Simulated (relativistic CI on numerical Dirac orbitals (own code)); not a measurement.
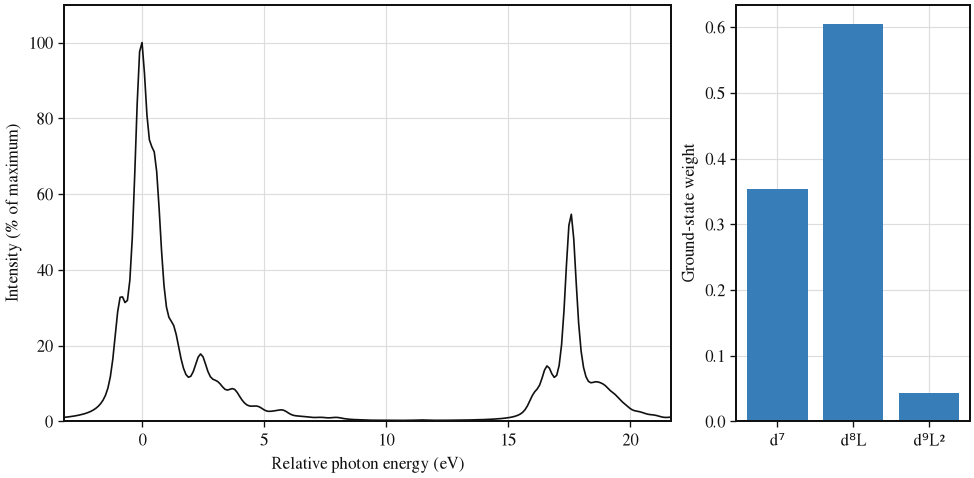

L₂,₃ X-ray absorption of nominal Ni³⁺ (d⁷) with Δ = −0.2, U_dd = 7.7, U_pd = 8.6, 10Dq = 1.55 (ligand 0.7), V(eg) = 1.65, V(t2g) = −0.76 eV, final-state hopping scaled by 0.9. Charge-transfer multiplet model of a cubic metal–ligand cluster, up to 2 ligand holes (L), atomic integrals computed for Dirac–Coulomb–Breit ions and scaled by 0.8, 300 K, Voigt broadening (Lorentzian 0.4 eV, Gaussian 0.3 eV). Energies are counted from the highest peak in the lower part of the range.

Q: What does the figure show?

A: The main maxima lie at −0.8 eV (33), 0.0 eV (100), 2.4 eV (18), 16.6 eV (15) and 17.6 eV (55), heights in % of the largest. The features below about 11 eV belong to the L₃ edge, those above mostly to the L₂ edge. The ground state is 35 % d⁷, 60 % d⁸L and 4 % d⁹L², with 7.69 d electrons and S = 0.53.
